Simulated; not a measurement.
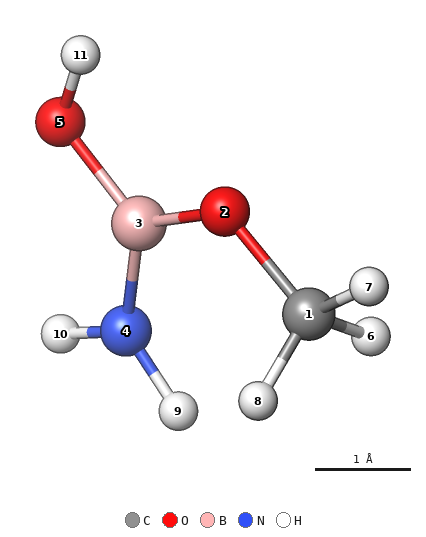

*The structure as given in the input (ball-and-stick view, seen at a tilt; atoms are numbered from 1 in the order of the input).*

Bond lengths as drawn: B–N 1.41 Å, B–O 1.37 to 1.38 Å, C–H 1.09 to 1.10 Å, C–O 1.42 Å, H–N 1.01 Å and H–O 0.98 Å.

## Geometry relaxation, with input and output: CH6BNO2 (charge +1)

CH6BNO2, charge +1, multiplicity 2, computed with HF/STO-3G, UHF.

The geometry was optimised with HF/STO-3G. Figures and captions count atoms from 1; the log counts them from 0 in places.

## Log
```
The last accepted step is kept in runs//last_step.txt (removed where the run ends without a failure and the disk answers)
Functional definition: HF
  name "HF"
  exchange = exact_x
  correlation = 0
475 factors; integrals over basis functions are off by at most 2.5e-5 eV
mean field evaluation 1: about -7250.0911 eV, gradient 2.4e1 eV
mean field evaluation 2: about -7250.2373 eV, gradient 2.4e1 eV
mean field evaluation 4: about -7254.2088 eV, gradient 2.1e0 eV
mean field evaluation 8: about -7254.2808 eV, gradient 9.0e-3 eV
mean field evaluation 16: about -7253.8468 eV, gradient 1.2e0 eV
mean field evaluation 32: about -7251.4498 eV, gradient 1.3e1 eV
mean field -7254.27800981 eV, -266.5897997342 hartree, gradient 8.3e-5 eV, S^2 0.768735; 1 other end points of the search recorded, 0 dependent functions left out
the calculation of the forces begins
reference -7254.27800981 eV, -266.5897997342 hartree; 20, 19 occupied and 11, 12 virtual orbitals, 475 factors
relax step   1: F+E_penalty+E_count = -7254.27800981 eV  Δ(F+E_penalty+E_count) = +0.000e0 eV  max|allowed force component| = 6.928e0 eV/Å  Δτ_max = 0.0000 Å  (124 SCF iters, accepted)
these checks for a lower state are left out or cut short: starts, cluster_reference, orbital_swaps, neighbouring_geometries, increment
475 factors; integrals over basis functions are off by at most 2.1e-5 eV
mean field evaluation 64: about -7254.7519 eV, gradient 1.2e-1 eV
mean field -7254.90397573 eV, -266.6128035576 hartree, gradient 1.8e-5 eV, S^2 0.764513; 1 other end points of the search recorded, 0 dependent functions left out
the calculation of the forces begins
reference -7254.90397573 eV, -266.6128035576 hartree; 20, 19 occupied and 11, 12 virtual orbitals, 475 factors
relax step   2: F+E_penalty+E_count = -7254.90397573 eV  Δ(F+E_penalty+E_count) = -6.260e-1 eV  max|allowed force component| = 3.353e0 eV/Å  Δτ_max = 0.0893 Å  (60 SCF iters, accepted)
these checks for a lower state are left out or cut short: starts, cluster_reference, orbital_swaps, neighbouring_geometries, increment
475 factors; integrals over basis functions are off by at most 1.8e-5 eV
mean field -7255.08058009 eV, -266.6192936482 hartree, gradient 1.7e-5 eV, S^2 0.763328; 0 other end points of the search recorded, 0 dependent functions left out
the calculation of the forces begins
reference -7255.08058009 eV, -266.6192936482 hartree; 20, 19 occupied and 11, 12 virtual orbitals, 475 factors
relax step   3: F+E_penalty+E_count = -7255.08058009 eV  Δ(F+E_penalty+E_count) = -1.766e-1 eV  max|allowed force component| = 1.089e0 eV/Å  Δτ_max = 0.1999 Å  (36 SCF iters, accepted)
these checks for a lower state are left out or cut short: starts, cluster_reference, orbital_swaps, neighbouring_geometries, increment
475 factors; integrals over basis functions are off by at most 1.7e-5 eV
mean field -7255.11854542 eV, -266.6206888481 hartree, gradient 1.4e-5 eV, S^2 0.763308; 0 other end points of the search recorded, 0 dependent functions left out
the calculation of the forces begins
reference -7255.11854542 eV, -266.6206888481 hartree; 20, 19 occupied and 11, 12 virtual orbitals, 475 factors
relax step   4: F+E_penalty+E_count = -7255.11854542 eV  Δ(F+E_penalty+E_count) = -3.797e-2 eV  max|allowed force component| = 6.079e-1 eV/Å  Δτ_max = 0.0489 Å  (30 SCF iters, accepted)
these checks for a lower state are left out or cut short: starts, cluster_reference, orbital_swaps, neighbouring_geometries, increment
475 factors; integrals over basis functions are off by at most 1.6e-5 eV
mean field evaluation 96: about -7255.1269 eV, gradient 2.5e-4 eV
mean field -7255.12692380 eV, -266.6209967479 hartree, gradient 1.2e-5 eV, S^2 0.763408; 0 other end points of the search recorded, 0 dependent functions left out
the calculation of the forces begins
reference -7255.12692380 eV, -266.6209967479 hartree; 20, 19 occupied and 11, 12 virtual orbitals, 475 factors
relax step   5: F+E_penalty+E_count = -7255.12692380 eV  Δ(F+E_penalty+E_count) = -8.378e-3 eV  max|allowed force component| = 1.271e-1 eV/Å  Δτ_max = 0.0203 Å  (30 SCF iters, accepted)
these checks for a lower state are left out or cut short: starts, cluster_reference, orbital_swaps, neighbouring_geometries, increment
475 factors; integrals over basis functions are off by at most 1.6e-5 eV
mean field -7255.12741245 eV, -266.6210147055 hartree, gradient 1.5e-5 eV, S^2 0.763381; 0 other end points of the search recorded, 0 dependent functions left out
the calculation of the forces begins
reference -7255.12741245 eV, -266.6210147055 hartree; 20, 19 occupied and 11, 12 virtual orbitals, 475 factors
relax step   6: F+E_penalty+E_count = -7255.12741245 eV  Δ(F+E_penalty+E_count) = -4.887e-4 eV  max|allowed force component| = 5.142e-2 eV/Å  Δτ_max = 0.0200 Å  (31 SCF iters, accepted)
these checks for a lower state are left out or cut short: starts, cluster_reference, orbital_swaps, neighbouring_geometries, increment
475 factors; integrals over basis functions are off by at most 1.6e-5 eV
mean field -7255.12766861 eV, -266.6210241193 hartree, gradient 1.6e-5 eV, S^2 0.763407; 0 other end points of the search recorded, 0 dependent functions left out
the calculation of the forces begins
reference -7255.12766861 eV, -266.6210241193 hartree; 20, 19 occupied and 11, 12 virtual orbitals, 475 factors
relax step   7: F+E_penalty+E_count = -7255.12766861 eV  Δ(F+E_penalty+E_count) = -2.562e-4 eV  max|allowed force component| = 8.349e-3 eV/Å  Δτ_max = 0.0135 Å  (32 SCF iters, accepted)
475 factors; integrals over basis functions are off by at most 1.6e-5 eV
mean field evaluation 128: about -7255.1277 eV, gradient 2.5e-2 eV
```

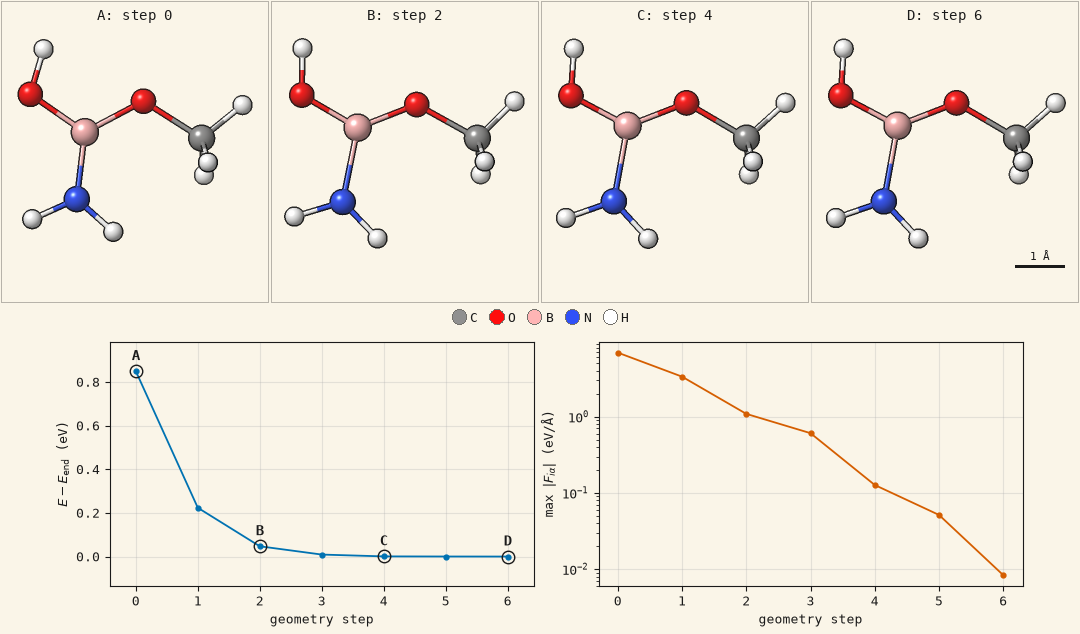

*Frames of the relaxation (ball-and-stick view, seen at a tilt) above the curves, on which the letters mark them (the first geometry is step 0 here and step 1 in the log).*

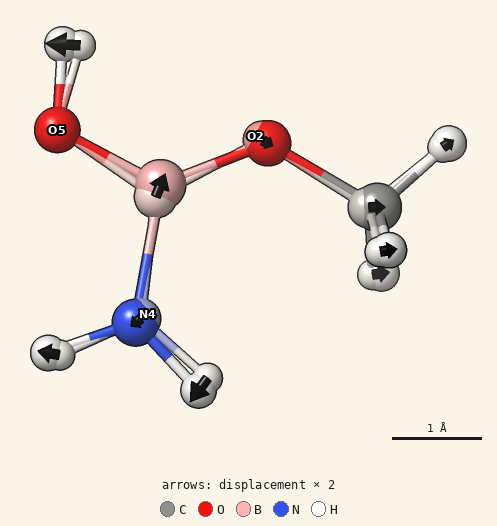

*Start (faint) and end (solid) with the displacements as black arrows, magnified 2 times (ball-and-stick view, seen at a tilt). The two geometries are laid on each other by the best rigid fit.*

The atom that moves furthest after the best rigid fit is H11 (0.20 Å). By element the largest moves are H 0.20 Å, B 0.15 Å, C 0.10 Å, N 0.08 Å, O 0.07 Å. Distances before and after: B3–N4 1.406 → 1.604 Å, O2–B3 1.375 → 1.311 Å, B3–O5 1.370 → 1.325 Å, N4–H10 1.014 → 1.051 Å. Among the angles that change: O2–B3–O5 116.8° → 130.4°, N4–B3–O5 118.0° → 107.8°, C1–O2–B3 119.2° → 128.0°. Over 6 geometry steps the energy falls by 0.850 eV. The largest force component goes from 6.9 to 0.0083 eV/Å. (Atoms are counted from 1 in the order of the input.)

```
mean field -7255.12766861 eV, -266.6210241193 hartree, gradient 1.6e-5 eV, S^2 0.763407; 1 other end points of the search recorded, 0 dependent functions left out
the calculation of the forces begins
reference -7255.12766861 eV, -266.6210241193 hartree; 20, 19 occupied and 11, 12 virtual orbitals, 475 factors
Total energy: -7255.12766861 eV, -266.6210241193 hartree
Atom 0 at     0.756756     0.905116     1.200640 Å, force     0.007227     0.004092     0.001834 eV/Å
Atom 1 at    -0.414262     0.130999     0.903062 Å, force    -0.005491    -0.008049    -0.005772 eV/Å
Atom 2 at    -0.707766    -0.491219    -0.212347 Å, force    -0.006885     0.008348     0.006985 eV/Å
Atom 3 at     0.274759    -0.464433    -1.480367 Å, force     0.006626    -0.002525    -0.003429 eV/Å
Atom 4 at    -1.768643    -1.214576    -0.537575 Å, force     0.006949     0.000660    -0.005172 eV/Å
Atom 5 at     0.839776     1.764066     0.526956 Å, force    -0.001510    -0.000506    -0.000150 eV/Å
Atom 6 at     0.655574     1.269835     2.225956 Å, force    -0.001791    -0.001605    -0.001532 eV/Å
Atom 7 at     1.660141     0.290512     1.132074 Å, force    -0.001181    -0.000735     0.000194 eV/Å
Atom 8 at     1.201652     0.022681    -1.551269 Å, force    -0.003856    -0.000783     0.001780 eV/Å
Atom 9 at     0.007434    -0.974483    -2.359180 Å, force    -0.002906    -0.000343     0.001344 eV/Å
Atom 10 at    -2.440021    -1.295399     0.172650 Å, force     0.002820     0.001446     0.003918 eV/Å
Dipole moment:     0.520150    -0.041543    -0.805802 e Å
```

## Trajectory as extended XYZ (Å, eV, eV/Å), 7 frames, from step=1 to step=7
```
11
Properties=species:S:1:pos:R:3:forces:R:3 step=1 energy=-7254.27801
C     0.7061    0.8496    1.1343    0.8461   0.6701   0.4856
O    -0.4726    0.0915    0.8862    0.0569  -0.9109  -2.2942
B    -0.6404   -0.5059   -0.3410   -6.0362  -0.5127   6.9285
N     0.2724   -0.4361   -1.4085    2.1477   0.0289  -2.8393
O    -1.7930   -1.2234   -0.5266    2.0362   0.8848  -0.6033
H     0.8043    1.7015    0.4534   -0.1544   0.0253   0.0107
H     0.6522    1.2389    2.1541   -0.0377  -0.0322  -0.0273
H     1.6151    0.2446    1.0525   -0.0740  -0.1192   0.0701
H     1.1540    0.0622   -1.3895    1.8172   1.0345   0.0564
H     0.0919   -0.8993   -2.2920   -0.4194  -0.9975  -1.8614
H    -2.3246   -1.1807    0.2978   -0.1824  -0.0712   0.0741
11
Properties=species:S:1:pos:R:3:forces:R:3 step=2 energy=-7254.90398
C     0.7213    0.8712    1.1663    0.1328   0.1638   0.2185
O    -0.4598    0.1002    0.8896    0.4338  -0.3055  -1.3334
B    -0.6713   -0.5052   -0.2980   -2.3702   0.0563   3.3531
N     0.2769   -0.4545   -1.4590    1.3001   0.0080  -1.7446
O    -1.7868   -1.2178   -0.5213    0.7089   0.3454  -0.1210
H     0.8092    1.7320    0.4950   -0.0432  -0.0498  -0.0265
H     0.6427    1.2478    2.1887   -0.0665  -0.0310   0.0148
H     1.6280    0.2606    1.0998   -0.0544  -0.0297  -0.0348
H     1.1940    0.0532   -1.4656    0.0716   0.0255  -0.0342
H     0.0612   -0.9453   -2.3621   -0.0392  -0.0406  -0.0452
H    -2.3500   -1.1992    0.2873   -0.0737  -0.1423  -0.2467
11
Properties=species:S:1:pos:R:3:forces:R:3 step=3 energy=-7255.08058
C     0.7679    0.9152    1.2102   -0.0861  -0.0386   0.0212
O    -0.3878    0.1373    0.8820   -0.0639  -0.1778  -0.3485
B    -0.6794   -0.4849   -0.2389   -1.0895  -0.2527   0.8647
N     0.2715   -0.4754   -1.5044   -0.3389  -0.0641   0.3115
O    -1.7655   -1.2043   -0.5178    0.7795   0.1095  -0.7920
H     0.8588    1.7855    0.5541    0.0066   0.0423  -0.0265
H     0.6182    1.2531    2.2360    0.1642   0.1385   0.1152
H     1.6788    0.3121    1.1590    0.0443  -0.0246   0.0012
H     1.1912    0.0118   -1.5611    0.3421   0.0850  -0.2595
H    -0.0311   -0.9963   -2.3595    0.1500  -0.0431  -0.3119
H    -2.4572   -1.3110    0.1609    0.0918   0.2257   0.4246
11
Properties=species:S:1:pos:R:3:forces:R:3 step=4 energy=-7255.11855
C     0.7527    0.9077    1.2126    0.1736   0.0590  -0.0922
O    -0.4113    0.1307    0.8983    0.0723   0.1514   0.2718
B    -0.6999   -0.4885   -0.2166    0.2152   0.1861   0.1594
N     0.2663   -0.4722   -1.4855    0.2169   0.0890  -0.0928
O    -1.7525   -1.2060   -0.5384   -0.6079  -0.3940  -0.1351
H     0.8419    1.7649    0.5370   -0.0337   0.0194   0.0211
H     0.6598    1.2785    2.2394   -0.1183  -0.1122  -0.1131
H     1.6587    0.2970    1.1409   -0.0105  -0.0211   0.0372
H     1.1925    0.0115   -1.5662    0.0671   0.0358   0.0024
H    -0.0078   -0.9820   -2.3606   -0.0516  -0.0489  -0.0421
H    -2.4352   -1.2985    0.1597    0.0770   0.0355  -0.0166
11
Properties=species:S:1:pos:R:3:forces:R:3 step=5 energy=-7255.12692
C     0.7568    0.9045    1.1990   -0.0006   0.0520   0.1238
O    -0.4140    0.1311    0.9026   -0.0135  -0.0296  -0.0529
B    -0.7067   -0.4901   -0.2140    0.0151   0.0478   0.0932
N     0.2734   -0.4641   -1.4794    0.0969  -0.0034  -0.1271
O    -1.7672   -1.2128   -0.5365   -0.0201  -0.0414  -0.0728
H     0.8391    1.7667    0.5286    0.0109  -0.0363  -0.0034
H     0.6504    1.2667    2.2258    0.0344   0.0015  -0.0425
H     1.6611    0.2899    1.1349   -0.0197   0.0185  -0.0261
H     1.2021    0.0196   -1.5571   -0.0266   0.0072   0.0491
H     0.0066   -0.9748   -2.3580   -0.0318  -0.0100   0.0138
H    -2.4361   -1.2935    0.1746   -0.0448  -0.0063   0.0448
11
Properties=species:S:1:pos:R:3:forces:R:3 step=6 energy=-7255.12741
C     0.7571    0.9043    1.1979    0.0100  -0.0168  -0.0514
O    -0.4150    0.1307    0.9026   -0.0214  -0.0017   0.0118
B    -0.7111   -0.4911   -0.2123    0.0405   0.0018  -0.0130
N     0.2751   -0.4638   -1.4780   -0.0487  -0.0023   0.0451
O    -1.7708   -1.2158   -0.5377   -0.0009   0.0076   0.0061
H     0.8392    1.7626    0.5229   -0.0021   0.0006   0.0102
H     0.6589    1.2692    2.2227   -0.0058   0.0082   0.0269
H     1.6599    0.2888    1.1264   -0.0046   0.0045   0.0087
H     1.2003    0.0263   -1.5383    0.0339   0.0030  -0.0364
H     0.0128   -0.9719   -2.3592    0.0102   0.0006  -0.0098
H    -2.4410   -1.2962    0.1736   -0.0112  -0.0055   0.0019
11
Properties=species:S:1:pos:R:3:forces:R:3 step=7 energy=-7255.12767
C     0.7568    0.9051    1.2006    0.0072   0.0041   0.0018
O    -0.4143    0.1310    0.9031   -0.0055  -0.0080  -0.0058
B    -0.7078   -0.4912   -0.2123   -0.0069   0.0083   0.0070
N     0.2748   -0.4644   -1.4804    0.0066  -0.0025  -0.0034
O    -1.7686   -1.2146   -0.5376    0.0069   0.0007  -0.0052
H     0.8398    1.7641    0.5270   -0.0015  -0.0005  -0.0001
H     0.6556    1.2698    2.2260   -0.0018  -0.0016  -0.0015
H     1.6601    0.2905    1.1321   -0.0012  -0.0007   0.0002
H     1.2017    0.0227   -1.5513   -0.0039  -0.0008   0.0018
H     0.0074   -0.9745   -2.3592   -0.0029  -0.0003   0.0013
H    -2.4400   -1.2954    0.1726    0.0028   0.0014   0.0039
```

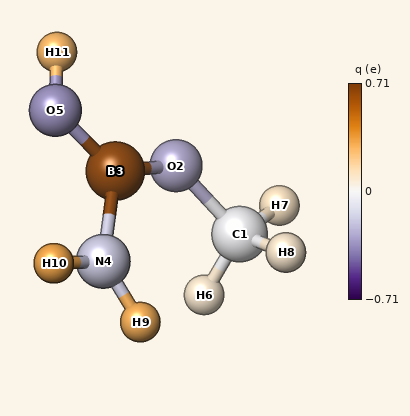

*Mulliken charges, as the colour of each atom (ball-and-stick view, seen at a tilt; atoms are numbered from 1 in the order of the input; Mulliken charges depend strongly on the basis).*

By element: C −0.05, O −0.35 to −0.31, B +0.67, N −0.19 and H +0.09 to +0.32 e.

This output came from the following input.

## Input
```yaml
crystal:
  periodic: [false, false, false]
  atoms:
    - {symbol: C, position_ang: [0.706060, 0.849586, 1.134293]}
    - {symbol: O, position_ang: [-0.472640, 0.091530, 0.886172]}
    - {symbol: B, position_ang: [-0.640361, -0.505852, -0.341036]}
    - {symbol: N, position_ang: [0.272398, -0.436054, -1.408459]}
    - {symbol: O, position_ang: [-1.793007, -1.223393, -0.526581]}
    - {symbol: H, position_ang: [0.804306, 1.701537, 0.453420]}
    - {symbol: H, position_ang: [0.652181, 1.238920, 2.154112]}
    - {symbol: H, position_ang: [1.615133, 0.244644, 1.052453]}
    - {symbol: H, position_ang: [1.154011, 0.062203, -1.389534]}
    - {symbol: H, position_ang: [0.091944, -0.899327, -2.291995]}
    - {symbol: H, position_ang: [-2.324625, -1.180695, 0.297756]}
basis:
  gaussian:
    orbitals: STO-3G
total_charge: 1
magnetization:
  spin_polarized: true
  initial_magnetization: 1
hamiltonian:
  xc: hf
relax: {}
```

Launch command:
```bash
dft run job.yaml --threads 1 --pin off --max-ram 3480MiB --events-out events.jsonl --progress --plain --runs-dir runs
```

## Key numbers

- outcome: converged
- total energy: −266.621024 hartree
- basis functions: 31
- largest force: 0.013 eV/Å
- ⟨S²⟩: 0.763
- SCF solution under orbital rotations: stable
- hardware: 1 thread of Intel Xeon (Granite Rapids), 16 GiB of memory available, shared host
- wall time: 5.1 s
- peak memory: 0.14 GiB
